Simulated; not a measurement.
**Single-point calculation, with input and output: CF4**

The run: single-point calculation of CF4 (molecule in a box, 5 atoms in the cell). Method and program: DFT PBE+D3(BJ), scalar-relativistic, plane waves, PAW, no spin polarisation.

The structure derives from an entry of the Crystallography Open Database. It belongs to a series of runs on one base structure; here: the molecular layer at its places in the relaxed adsorbed structure. Figures and captions count atoms from 1; the log counts them from 0 in places.

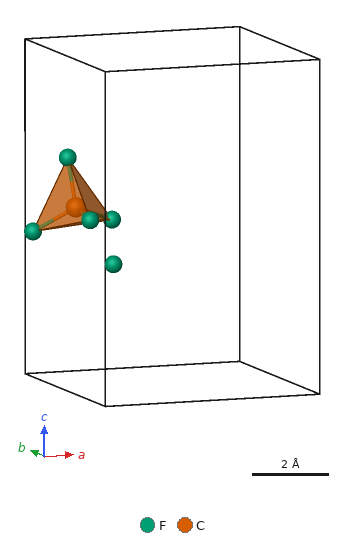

The structure as given in the input (polyhedral view of the cell of the calculation, with the vacuum cut short, seen slightly off an axis; polyhedra are completed across the faces of the cell).

Results in brief:

```tsv
quantity	value
outcome	converged
electrons treated	32
free energy	−3482.7563 eV
Fermi energy	−5.299 eV
gap on the k-point mesh	9.25 eV
largest force (length of the vector)	0.228 eV/Å
hardware	4 threads of Intel Xeon (Sapphire Rapids), 16 GiB of memory available, shared host
wall time	2.7 s (CPU time 9.8 s)
peak memory	1.1 GiB
```

The input:
```yaml
crystal:
  lattice:
    - [6.0686302234, 0.0, 0.0]
    - [0.0, 6.0686302234, 0.0]
    - [0.0, 0.0, 26.6898543752]
  atoms:
    - { symbol: F, position: [0.1833785245, -0.3211097733, 0.6716338832] }
    - { symbol: C, position: [0.1982827348, -0.1032068743, 0.6772242298] }
    - { symbol: F, position: [0.0353876099, -0.004666969, 0.6517339232] }
    - { symbol: F, position: [0.1796836643, -0.0518024505, 0.7257251134] }
    - { symbol: F, position: [0.3930584877, -0.0328943967, 0.6601586481] }
basis:
  ecutwfc: 420
kpoints:
  mp_grid: { grid: [3, 3, 1] }
hamiltonian:
  xc: pbe
  dispersion: d3bj
scf:
  occupations: { method: gaussian, width: 0.1 }
output:
  forces: true
  eigenvalues: true
  write_density: true
  volumetric_format: npy
efield:
  axis: 3
  dipole_correction: true
  ramp_width: 0.04
```

Launch command:
```bash
dft run input.yaml --threads 4 --pin off --max-ram 12288MiB --backend cpu --events-out ev --progress --plain --runs-dir out
```

The program's output:
```
Engine: dft, x86_64-unknown-linux-gnu
Pseudopotentials: kind: paw
Pseudopotential: F, paw, valence charge 7, recommended cutoff 420 eV (normal), F.paw
Pseudopotential: C, paw, valence charge 4, recommended cutoff 420 eV (normal), C.paw
Functional definition: PBE
  parameter kappa = 0.804
  parameter beta = 0.06672455060314922
  exchange = pbe_x(kappa = kappa, mu = beta*pi^2/3)
  correlation = pbe_c(beta = beta)
Crystal: 5 atoms, lattice volume = 982.941 Å³
Basis set: ecut = 420 eV, 19205 PW (Γ), exchange–correlation on 90×90×360 points (8 copies of the dense FFT grid, shifted against one another)
Bands: 21, of which v1, the nominal top of the filled ones, is band 16 counted from 1 (15 counted from 0)
Symmetry: 1 space group operations
Space group: P1 (ITA 1), of the structure as read, at distance tolerance 9.9e-5 Å
k-points: 5 of 9 (time reversal used)
Non-local potential: F, projectors of the file, l = 0: 2, l = 1: 2, l = 2: 1
Non-local potential: C, projectors of the file, l = 0: 2, l = 1: 2, l = 2: 1
PAW form: soft (Blöchl's): semilocal exchange-correlation on the pseudo side does not see the compensation charge
PAW one-centre angular grid: F, 110 points (default); XC on 64 Gauss nodes
PAW one-centre angular grid: C, 110 points (default); XC on 64 Gauss nodes
Initial density: superposition of atomic densities (neutral atoms: chi_scale 0, normalization atom), corrected by the library's trained network
Initial wavefunctions: pseudopotential atomic-orbital guess
Functional: x = pbe(κ = 0.804, μ = 0.2195149727645171), c = pbe(β = 0.06672455060314922)
SCF iter   1: F=—  HF=-3482.755035 eV  |F-HF|=—  |Δ(HF+E_count)|=         —  Δρ=1.03e-3  dr2=5.40e-3  ethr=1.77e-3  p=-0.002 e·Å  D=-4.06e-4 V/Å  ΔV_dip=0.01 eV  dr2_dipole=4.40e-8  V_vac-E_F(+/−)=5.83/5.82 eV  ⟨swp⟩=7.8  Hψ=638  notcnv=0
efield: sawtooth ramp at fractional position 0.1687 (placed from the atoms, in the widest stretch of the axis that holds none; the zero of the levels goes with the place), width 0.0400; the density the first Hamiltonian is built on has a dipole p = -0.002 e·Å; the dipole correction subtracts the counter field D = -4.06e-4 V/Å, which shifts the + side's vacuum level by +0.01 eV against the − side's; the planar-averaged density in the ramp window peaks in size at 1.5e-7 e/Å³
preconditioner: auto → Resta (q_TF=auto, 1.542 Å⁻¹)  ε∞=1.2  [insulator: Δε(μ)=9.362 eV  Ē_g=13.545 eV  σ=0.100 eV  W_gap=1.00  n_scr=68 (ndim 8)  ℏωp=5.8 eV  f_vac=0.898  D(μ)=0.00/eV (n_scr^D=0)  ε∞_Penn≈1.2  vacuum switching on, ρ_ref=1.3e-2 e/Å³]
SCF iter   2: F=—  HF=-3482.755286 eV  |F-HF|=—  |Δ(HF+E_count)|=   2.51e-4  Δρ=5.06e-4  dr2=9.13e-4  ethr=1.69e-5  p=-0.002 e·Å  D=-4.48e-4 V/Å  ΔV_dip=0.01 eV  dr2_dipole=1.25e-9  V_vac-E_F(+/−)=5.78/5.77 eV  ⟨swp⟩=2.0  Hψ=240  notcnv=0  defer=2
SCF iter   3: F=—  HF=-3482.755682 eV  |F-HF|=—  |Δ(HF+E_count)|=   3.96e-4  Δρ=2.00e-4  dr2=1.51e-4  ethr=2.85e-6  p=-0.002 e·Å  D=-4.31e-4 V/Å  ΔV_dip=0.01 eV  dr2_dipole=1.48e-9  V_vac-E_F(+/−)=5.78/5.77 eV  ⟨swp⟩=3.0  Hψ=225  notcnv=0  defer=3
SCF iter   4: F=—  HF=-3482.756150 eV  |F-HF|=—  |Δ(HF+E_count)|=   4.68e-4  Δρ=6.72e-5  dr2=2.25e-5  ethr=4.73e-7  p=-0.002 e·Å  D=-4.00e-4 V/Å  ΔV_dip=0.01 eV  dr2_dipole=2.37e-10  V_vac-E_F(+/−)=5.79/5.78 eV  ⟨swp⟩=2.0  Hψ=174  notcnv=0  defer=3
SCF iter   5: F=—  HF=-3482.756329 eV  |F-HF|=—  |Δ(HF+E_count)|=   1.79e-4  Δρ=1.40e-5  dr2=1.05e-6  ethr=7.03e-8  p=-0.002 e·Å  D=-3.98e-4 V/Å  ΔV_dip=0.01 eV  dr2_dipole=2.08e-11  V_vac-E_F(+/−)=5.79/5.78 eV  ⟨swp⟩=2.0  Hψ=167  notcnv=0  defer=5
SCF iter   6: F=-3482.756343 eV  HF=-3482.756343 eV  |F-HF|=1.43e-7  |Δ(HF+E_count)|=   1.34e-5  Δρ=2.84e-6  dr2=3.26e-8  ethr=3.13e-10  p=-0.002 e·Å  D=-3.99e-4 V/Å  ΔV_dip=0.01 eV  dr2_dipole=9.75e-12  V_vac-E_F(+/−)=5.79/5.78 eV  ⟨swp⟩=16.0  Hψ=726  notcnv=0
SCF 1 converged in 6 iterations: F = -3482.756343 eV  dr2 = 3.26e-8
  greatest PAW one-centre occupation: 0.934 electrons in one spin orbital (limit 2), on the F atom at site 3 (counted from 0), in its partial waves of l = 0
SCF converged after 6 iterations
Free energy (F): -3482.756343 eV
Harris-Foulkes:  -3482.756343 eV  (|F-HF|=1.43e-7)
Internal energy: -3482.756343 eV  (E = F + TS)
E sigma→0 (E₀):  -3482.756343 eV
Fermi energy:    -5.299164 eV
Dipole field:    D = -0.000401 V/Å  (p = -0.002178 e·Å, saw-weighted, corrected)
Work function:   Φ+ = 5.7937 eV   Φ− = 5.7831 eV
Levels:          The Fermi level and band energies are counted from a zero that moves with the ramp; work functions are not
--- Per-component energies (eV) ---
  E_band       = -557.499611
  E_kinetic    = 910.624693
  E_local      = -13955.604289  (includes V_loc(G=0)·N_el)
  E_nonlocal   = 318.318401
  E_hartree    = 6451.110159
  E_xc         = -362.764284
  E_vxc        = -462.929279  (∫ρ·V_xc dr)
  E_paw        = -900.631841  (= ΣΔE_a)
  E_vpaw       = -270.138769  (= ΣTr[D̂ρ^β])
  E_aug_tail   = 0.008179  (compensation charges beyond the density's cutoff)
  E_efield     = 0.000000  (sawtooth field / dipole correction)
  E_vefield    = -0.003913  (∫n·V_field dr)
  E_ewald      = 4056.241006
  E_disp       = -0.058367  (pairwise vdW)
  E_smearing   = -0.000000  (= −TS)
  E_closure    = 0.000000  (closes the sum)
  Σ components = -3482.756343   (vs F -3482.756343, Δ=0.00e0)
--- Forces (eV/Å), atoms counted from 1 ---
  atom   1  F      0.01299273    -0.05393410    -0.04251568
  atom   2  C     -0.11685686     0.19300172     0.03323533
  atom   3  F      0.12625871    -0.08218961    -0.00209708
  atom   4  F      0.01636192    -0.02102964     0.05298290
  atom   5  F     -0.03875283    -0.03581525    -0.04168602
  max |Σ_I F_I| component: 8.05e-5 eV/Å
--- Band table (eV; the first three rows and the last of 5) ---
  k-point 0: bands = ["-34.1797", "-31.3284", "-31.2781", "-31.2287", "-17.8254", "-15.4177", "-15.3886", "-15.3694", "-11.6897", "-11.6876", "-11.1667", "-11.1637", "-11.1580", "-9.9655", "-9.9520", "-9.9248", "-0.6747", "0.3242", "0.5168", "0.9605", "1.0367"]
  k-point 1: bands = ["-34.1795", "-31.3289", "-31.2781", "-31.2287", "-17.8225", "-15.4104", "-15.3882", "-15.3704", "-11.6941", "-11.6907", "-11.1919", "-11.1631", "-11.1563", "-9.9617", "-9.9475", "-9.9248", "-0.1741", "0.7590", "0.9713", "1.2081", "1.4043"]
  k-point 2: bands = ["-34.1794", "-31.3283", "-31.2787", "-31.2290", "-17.8179", "-15.4132", "-15.3910", "-15.3688", "-11.6925", "-11.6817", "-11.1906", "-11.1626", "-11.1594", "-9.9701", "-9.9549", "-9.9321", "-0.1746", "0.7589", "0.9716", "1.2209", "1.4055"]
  k-point 4: bands = ["-34.1791", "-31.3287", "-31.2787", "-31.2290", "-17.8151", "-15.4053", "-15.3916", "-15.3696", "-11.6966", "-11.6853", "-11.1904", "-11.1855", "-11.1592", "-9.9650", "-9.9519", "-9.9316", "0.3133", "1.1864", "1.4242", "1.5847", "1.6875"]
```

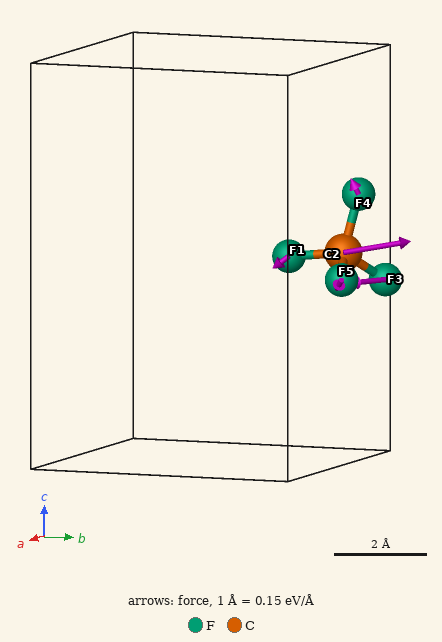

Forces on the atoms as pink arrows (ball-and-stick view of the cell of the calculation, with the vacuum cut short, seen slightly off an axis; atoms are numbered from 1 in the order of the input). The largest act on C2 (0.23 eV/Å); F3 (0.15 eV/Å); F1 (0.07 eV/Å). The geometry is not a stationary point of this energy.

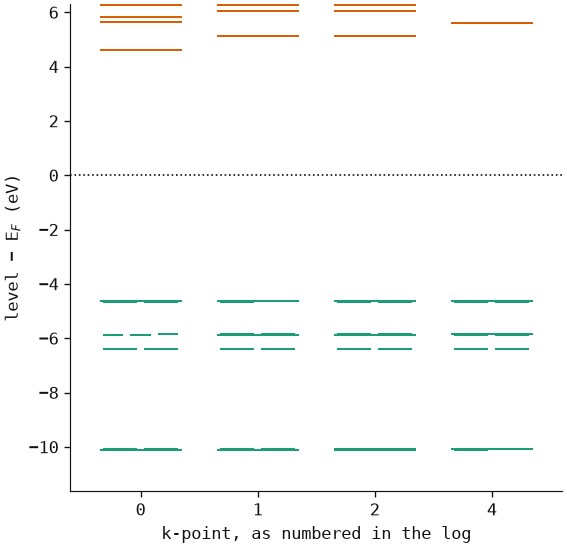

Kohn–Sham levels near the Fermi level (dotted) at the few k-points that the log prints; levels within 0.02 eV of each other stand side by side. Among these points the highest filled and lowest empty levels are 9.25 eV apart, which is the gap on the mesh.
